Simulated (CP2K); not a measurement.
# Core excitations of borylbenzene, part 2 of 3

Wanted: line positions and strengths at the C K edge of borylbenzene.

CP2K 2026.2; core excitations of borylbenzene by linear-response TDDFT with core-valence separation.

So far. Step 2 (Relaxing the start structure): The optimisation converged. Bond lengths (Å): B1–C2 1.535, C2–C3 1.416, C2–C7 1.416, C3–C4 1.394, C4–C5 1.400, C5–C6 1.400, C6–C7 1.394, B–H 1.200, C–H 1.090.

### Step 4. GW2X correction, C K edge

Level of this step: core excitations by linear-response TDDFT with core-valence separation, all-electron GAPW, PBEh(45%), GW2X correction of the core level (CP2K).

Changed: GW2X switched on. The orbitals of the earlier run with this functional and basis are copied in, so most of the SCF is skipped.

File run.inp:

```
&GLOBAL
  PROJECT mol
  RUN_TYPE ENERGY
  PRINT_LEVEL LOW
  PREFERRED_DIAG_LIBRARY SCALAPACK
&END GLOBAL
&FORCE_EVAL
  &DFT
    BASIS_SET_FILE_NAME EMSL_BASIS_SETS
    POTENTIAL_FILE_NAME POTENTIAL
    AUTO_BASIS RI_XAS MEDIUM
    CHARGE 0
    &MGRID
      CUTOFF 300
      REL_CUTOFF 50
      NGRIDS 5
    &END MGRID
    &QS
      METHOD GAPW
    &END QS
    &POISSON
      PERIODIC NONE
      PSOLVER WAVELET
    &END POISSON
    &SCF
      SCF_GUESS RESTART
      EPS_SCF 1.0E-07
      MAX_SCF 60
    &END SCF
    &XC
      &XC_FUNCTIONAL
        &HYB_GGA_XC_PBEH
          _BETA 0.45
        &END HYB_GGA_XC_PBEH
      &END XC_FUNCTIONAL
      &HF
        FRACTION 0.45
        &MEMORY
          MAX_MEMORY 4800
        &END MEMORY
      &END HF
    &END XC
    &XAS_TDP
      &DONOR_STATES
        DEFINE_EXCITED BY_INDEX
        ATOM_LIST 2 3 4 5
        STATE_TYPES 1s 1s 1s 1s
        N_SEARCH 7
        LOCALIZE
      &END DONOR_STATES
      TAMM_DANCOFF T
      N_EXCITED 30
      GRID C 150 200
      &KERNEL
        RI_REGION 3
        &XC_FUNCTIONAL
          &HYB_GGA_XC_PBEH
            _BETA 0.45
          &END HYB_GGA_XC_PBEH
        &END XC_FUNCTIONAL
        &EXACT_EXCHANGE
          FRACTION 0.45
        &END EXACT_EXCHANGE
      &END KERNEL
      &GW2X
      &END GW2X
    &END XAS_TDP
    &LOCALIZE
    &END LOCALIZE
  &END DFT
  &SUBSYS
    &CELL
      ABC 15 15 15
      PERIODIC NONE
    &END CELL
    &TOPOLOGY
      &CENTER_COORDINATES
      &END CENTER_COORDINATES
    &END TOPOLOGY
    &COORD
      B     2.418472   -0.011805    0.067168
      C     0.884353   -0.004913    0.023910
      C     0.172784    1.048049   -0.600258
      C    -1.220965    1.058014   -0.640921
      C    -1.939841    0.009559   -0.053664
      C    -1.266169   -1.046530    0.571889
      C     0.127731   -1.049606    0.608426
      H     3.042979    0.882864   -0.433120
      H     3.006109   -0.911899    0.601041
      H     0.733957    1.864494   -1.057202
      H    -1.752619    1.877080   -1.125848
      H    -3.030392    0.015483   -0.084219
      H    -1.831648   -1.859749    1.027307
      H     0.655249   -1.871042    1.095489
    &END COORD
    &KIND B
      BASIS_SET aug-cc-pVDZ
      POTENTIAL ALL
    &END KIND
    &KIND C
      BASIS_SET aug-cc-pVDZ
      POTENTIAL ALL
    &END KIND
    &KIND H
      BASIS_SET aug-cc-pVDZ
      POTENTIAL ALL
    &END KIND
  &END SUBSYS
&END FORCE_EVAL
```

Run with:

```console
OMP_NUM_THREADS=2 cp2k.psmp -i run.inp -o run.out
```

Numbers of over 12 decimals in the logs are rounded to 6 here.

The program printed:

```text
 [... SCF ...]
 Total energy:                                              -257.423069
 [...]
  # Start of calculations for donor state of type 1s for atom   3 of kind C
    The following localized MO(s) have been associated with the donor state(s)
    based on the overlap with the components of a minimal STO basis:
                                             Spin   MO index     overlap(sum)
                                                1          3          0.97479
    The next best overlap for spin 1 is 0.00000 for MO with index    1
    Mulliken population analysis retricted to the associated MO(s) yields:
                                                  Spin  MO index     charge
                                                     1         3      0.973
    - GW2X correction for donor MO with spin  1 and MO index    3:
                             iteration                convergence (eV)
                                     1                       11.019963
                                     2                        2.328046
                                     3                        0.038011
                                     4                        0.000009
      Final GW2X shift for this donor MO (eV):   5.720123
    Calculations done:
    First singlet XAS excitation energy (eV):                286.436276
    Ionization potentials for XPS (GW2X):                    292.125326
  # Start of calculations for donor state of type 1s for atom   4 of kind C
    The following localized MO(s) have been associated with the donor state(s)
    based on the overlap with the components of a minimal STO basis:
                                             Spin   MO index     overlap(sum)
                                                1          5          0.97688
    The next best overlap for spin 1 is 0.00000 for MO with index    1
    Mulliken population analysis retricted to the associated MO(s) yields:
                                                  Spin  MO index     charge
                                                     1         5      0.975
    - GW2X correction for donor MO with spin  1 and MO index    5:
                             iteration                convergence (eV)
[...]
Final GW2X shift for this donor MO (eV):   5.784418
    Calculations done:
    First singlet XAS excitation energy (eV):                287.205337
    Ionization potentials for XPS (GW2X):                    292.058511
  # Computing the RI 3-center Exchange integrals for batch    2(/   2) of 2 atoms of kind: C
  # Start of calculations for donor state of type 1s for atom   2 of kind C
    The following localized MO(s) have been associated with the donor state(s)
    based on the overlap with the components of a minimal STO basis:
                                             Spin   MO index     overlap(sum)
                                                1          6          0.97614
    The next best overlap for spin 1 is 0.00000 for MO with index    1
    Mulliken population analysis retricted to the associated MO(s) yields:
                                                  Spin  MO index     charge
                                                     1         6      0.974
    - GW2X correction for donor MO with spin  1 and MO index    6:
                             iteration                convergence (eV)
[...]
Final GW2X shift for this donor MO (eV):   5.611839
    Calculations done:
    First singlet XAS excitation energy (eV):                286.073449
    Ionization potentials for XPS (GW2X):                    291.342484
  # Start of calculations for donor state of type 1s for atom   5 of kind C
    The following localized MO(s) have been associated with the donor state(s)
    based on the overlap with the components of a minimal STO basis:
                                             Spin   MO index     overlap(sum)
                                                1          1          0.97679
    The next best overlap for spin 1 is 0.00000 for MO with index    1
    Mulliken population analysis retricted to the associated MO(s) yields:
                                                  Spin  MO index     charge
                                                     1         1      0.975
    - GW2X correction for donor MO with spin  1 and MO index    1:
                             iteration                convergence (eV)
[...]
3                        0.040271
                                     4                        0.000010
      Final GW2X shift for this donor MO (eV):   5.727263
    Calculations done:
    First singlet XAS excitation energy (eV):                286.613408
    Ionization potentials for XPS (GW2X):                    292.271840
  !===========================================================================!
  !     End of TDDFPT driven X-rays absorption spectroscopy calculations      !
  !===========================================================================!
 ENERGY| Total FORCE_EVAL ( QS ) energy [hartree]           -255.970843
```

Wall time 67 s (2 threads of Arm Neoverse V1, shared host); peak memory 3.2 GiB; 2 min of CPU time.

The closing ENERGY line (-255.971 Ha) differs from the SCF total energy (-257.423 Ha); it is printed after the GW2X step and isn't used here.

Against PBEh(45%) in aug-cc-pVDZ, the leading lines move by +5.61 eV (C2, to 286.07), +5.72 eV (C3, to 286.44), +5.78 eV (C4, to 287.20) and +5.72 eV (C5, to 286.61).

```
atom  GW2X shift (eV)  core ionisation energy (eV)  leading line (eV)  term value (eV)
  C2             5.61                       291.34             286.07             5.27
  C3             5.72                       292.13             286.44             5.69
  C4             5.78                       292.06             287.20             4.86
  C5             5.73                       292.27             286.61             5.66
```

### Step 5. Another basis, C K edge

Changed: basis from aug-cc-pVDZ to pc-1.

File run.inp:

```
&GLOBAL
  PROJECT mol
  RUN_TYPE ENERGY
  PRINT_LEVEL LOW
  PREFERRED_DIAG_LIBRARY SCALAPACK
&END GLOBAL
&FORCE_EVAL
  &DFT
    BASIS_SET_FILE_NAME EMSL_BASIS_SETS
    POTENTIAL_FILE_NAME POTENTIAL
    AUTO_BASIS RI_XAS MEDIUM
    CHARGE 0
    &MGRID
      CUTOFF 300
      REL_CUTOFF 50
      NGRIDS 5
    &END MGRID
    &QS
      METHOD GAPW
    &END QS
    &POISSON
      PERIODIC NONE
      PSOLVER WAVELET
    &END POISSON
    &SCF
      SCF_GUESS ATOMIC
      EPS_SCF 1.0E-07
      MAX_SCF 60
    &END SCF
    &XC
      &XC_FUNCTIONAL
        &HYB_GGA_XC_PBEH
          _BETA 0.45
        &END HYB_GGA_XC_PBEH
      &END XC_FUNCTIONAL
      &HF
        FRACTION 0.45
        &MEMORY
          MAX_MEMORY 4800
        &END MEMORY
      &END HF
    &END XC
    &XAS_TDP
      &DONOR_STATES
        DEFINE_EXCITED BY_INDEX
        ATOM_LIST 2 3 4 5
        STATE_TYPES 1s 1s 1s 1s
        N_SEARCH 7
        LOCALIZE
      &END DONOR_STATES
      TAMM_DANCOFF T
      N_EXCITED 30
      GRID C 150 200
      &KERNEL
        RI_REGION 3
        &XC_FUNCTIONAL
          &HYB_GGA_XC_PBEH
            _BETA 0.45
          &END HYB_GGA_XC_PBEH
        &END XC_FUNCTIONAL
        &EXACT_EXCHANGE
          FRACTION 0.45
        &END EXACT_EXCHANGE
      &END KERNEL
    &END XAS_TDP
    &LOCALIZE
    &END LOCALIZE
  &END DFT
  &SUBSYS
    &CELL
      ABC 15 15 15
      PERIODIC NONE
    &END CELL
    &TOPOLOGY
      &CENTER_COORDINATES
      &END CENTER_COORDINATES
    &END TOPOLOGY
    &COORD
      B     2.418472   -0.011805    0.067168
      C     0.884353   -0.004913    0.023910
      C     0.172784    1.048049   -0.600258
      C    -1.220965    1.058014   -0.640921
      C    -1.939841    0.009559   -0.053664
      C    -1.266169   -1.046530    0.571889
      C     0.127731   -1.049606    0.608426
      H     3.042979    0.882864   -0.433120
      H     3.006109   -0.911899    0.601041
      H     0.733957    1.864494   -1.057202
      H    -1.752619    1.877080   -1.125848
      H    -3.030392    0.015483   -0.084219
      H    -1.831648   -1.859749    1.027307
      H     0.655249   -1.871042    1.095489
    &END COORD
    &KIND B
      BASIS_SET pc-1
      POTENTIAL ALL
    &END KIND
    &KIND C
      BASIS_SET pc-1
      POTENTIAL ALL
    &END KIND
    &KIND H
      BASIS_SET pc-1
      POTENTIAL ALL
    &END KIND
  &END SUBSYS
&END FORCE_EVAL
```

The program printed:

```text
 [... SCF ...]
 Total energy:                                              -257.340285
 [...]
  # Start of calculations for donor state of type 1s for atom   3 of kind C
    The following localized MO(s) have been associated with the donor state(s)
    based on the overlap with the components of a minimal STO basis:
                                             Spin   MO index     overlap(sum)
                                                1          3          0.99654
[...]
Mulliken population analysis retricted to the associated MO(s) yields:
                                                  Spin  MO index     charge
                                                     1         1      0.997
    Calculations done:
    First singlet XAS excitation energy (eV):                280.565948
  !===========================================================================!
  !     End of TDDFPT driven X-rays absorption spectroscopy calculations      !
  !===========================================================================!
 ENERGY| Total FORCE_EVAL ( QS ) energy [hartree]           -257.340285
```

Elapsed: 74 s, on 2 threads; peak memory 1.8 GiB.

Against PBEh(45%) in aug-cc-pVDZ, the leading lines move by -0.35 eV (C2, to 280.11), -0.28 eV (C3, to 280.44), -0.32 eV (C4, to 281.10) and -0.32 eV (C5, to 280.57); the strength of C2's goes from 0.0227 to 0.0246. The next line of C2 over the strength cut lies 2.34 eV higher, against 2.19.

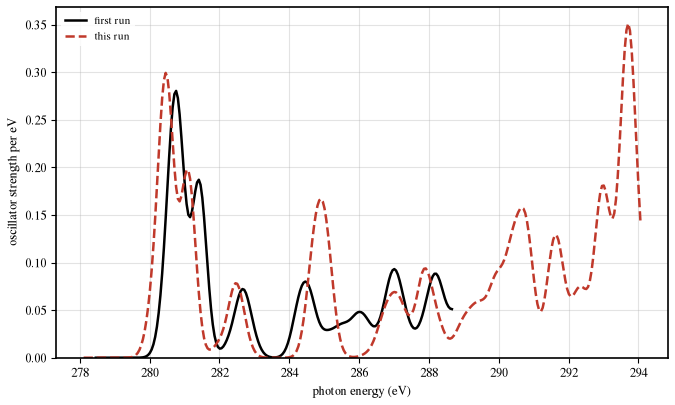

This run beside the first.

### Step 6. Scalar relativity, C K edge

Changed: relativity from none to ZORA.

File run.inp:

```
&GLOBAL
  PROJECT mol
  RUN_TYPE ENERGY
  PRINT_LEVEL LOW
  PREFERRED_DIAG_LIBRARY SCALAPACK
&END GLOBAL
&FORCE_EVAL
  &DFT
    BASIS_SET_FILE_NAME EMSL_BASIS_SETS
    POTENTIAL_FILE_NAME POTENTIAL
    AUTO_BASIS RI_XAS MEDIUM
    CHARGE 0
    &MGRID
      CUTOFF 300
      REL_CUTOFF 50
      NGRIDS 5
    &END MGRID
    &QS
      METHOD GAPW
    &END QS
    &POISSON
      PERIODIC NONE
      PSOLVER WAVELET
    &END POISSON
    &SCF
      SCF_GUESS ATOMIC
      EPS_SCF 1.0E-07
      MAX_SCF 60
    &END SCF
    &RELATIVISTIC
      METHOD ZORA
      ZORA_TYPE MP
      TRANSFORMATION ATOM
    &END RELATIVISTIC
    &XC
      &XC_FUNCTIONAL
        &HYB_GGA_XC_PBEH
          _BETA 0.45
        &END HYB_GGA_XC_PBEH
      &END XC_FUNCTIONAL
      &HF
        FRACTION 0.45
        &MEMORY
          MAX_MEMORY 4800
        &END MEMORY
      &END HF
    &END XC
    &XAS_TDP
      &DONOR_STATES
        DEFINE_EXCITED BY_INDEX
        ATOM_LIST 2 3 4 5
        STATE_TYPES 1s 1s 1s 1s
        N_SEARCH 7
        LOCALIZE
      &END DONOR_STATES
      TAMM_DANCOFF T
      N_EXCITED 30
      GRID C 150 200
      &KERNEL
        RI_REGION 3
        &XC_FUNCTIONAL
          &HYB_GGA_XC_PBEH
            _BETA 0.45
          &END HYB_GGA_XC_PBEH
        &END XC_FUNCTIONAL
        &EXACT_EXCHANGE
          FRACTION 0.45
        &END EXACT_EXCHANGE
      &END KERNEL
    &END XAS_TDP
    &LOCALIZE
    &END LOCALIZE
  &END DFT
  &SUBSYS
    &CELL
      ABC 15 15 15
      PERIODIC NONE
    &END CELL
    &TOPOLOGY
      &CENTER_COORDINATES
      &END CENTER_COORDINATES
    &END TOPOLOGY
    &COORD
      B     2.418472   -0.011805    0.067168
      C     0.884353   -0.004913    0.023910
      C     0.172784    1.048049   -0.600258
      C    -1.220965    1.058014   -0.640921
      C    -1.939841    0.009559   -0.053664
      C    -1.266169   -1.046530    0.571889
      C     0.127731   -1.049606    0.608426
      H     3.042979    0.882864   -0.433120
      H     3.006109   -0.911899    0.601041
      H     0.733957    1.864494   -1.057202
      H    -1.752619    1.877080   -1.125848
      H    -3.030392    0.015483   -0.084219
      H    -1.831648   -1.859749    1.027307
      H     0.655249   -1.871042    1.095489
    &END COORD
    &KIND B
      BASIS_SET aug-cc-pVDZ
      POTENTIAL ALL
    &END KIND
    &KIND C
      BASIS_SET aug-cc-pVDZ
      POTENTIAL ALL
    &END KIND
    &KIND H
      BASIS_SET aug-cc-pVDZ
      POTENTIAL ALL
    &END KIND
  &END SUBSYS
&END FORCE_EVAL
```

The program printed:

```text
 [... SCF ...]
 Total energy:                                              -257.558580
 [...]
  # Start of calculations for donor state of type 1s for atom   3 of kind C
    The following localized MO(s) have been associated with the donor state(s)
    based on the overlap with the components of a minimal STO basis:
                                             Spin   MO index     overlap(sum)
                                                1          3          0.95765
[...]
Mulliken population analysis retricted to the associated MO(s) yields:
                                                  Spin  MO index     charge
                                                     1         1      0.958
    Calculations done:
    First singlet XAS excitation energy (eV):                281.081864
  !===========================================================================!
  !     End of TDDFPT driven X-rays absorption spectroscopy calculations      !
  !===========================================================================!
 ENERGY| Total FORCE_EVAL ( QS ) energy [hartree]           -257.558580
```

Run time: 2.6 min. Hardware: 2 threads; peak memory 3 GiB.

Against PBEh(45%) in aug-cc-pVDZ, the leading lines move by +0.20 eV (C2, to 280.66), +0.15 eV (C3, to 280.87), +0.18 eV (C4, to 281.60) and +0.19 eV (C5, to 281.08).

(Continued in part 3 of 3.)

[Banner, clock and machine lines of the logs are left out without a mark of their own.]

[Logs are printed without paths, hosts, clocks, repeated set-up lines and the standing remarks that a program may print on its own settings, such as how far it seeks lower states.]

[Hosts, paths, dates, database ids (printed as entryN), source tags and the programs' standing remarks are cut or masked in the printed files.]
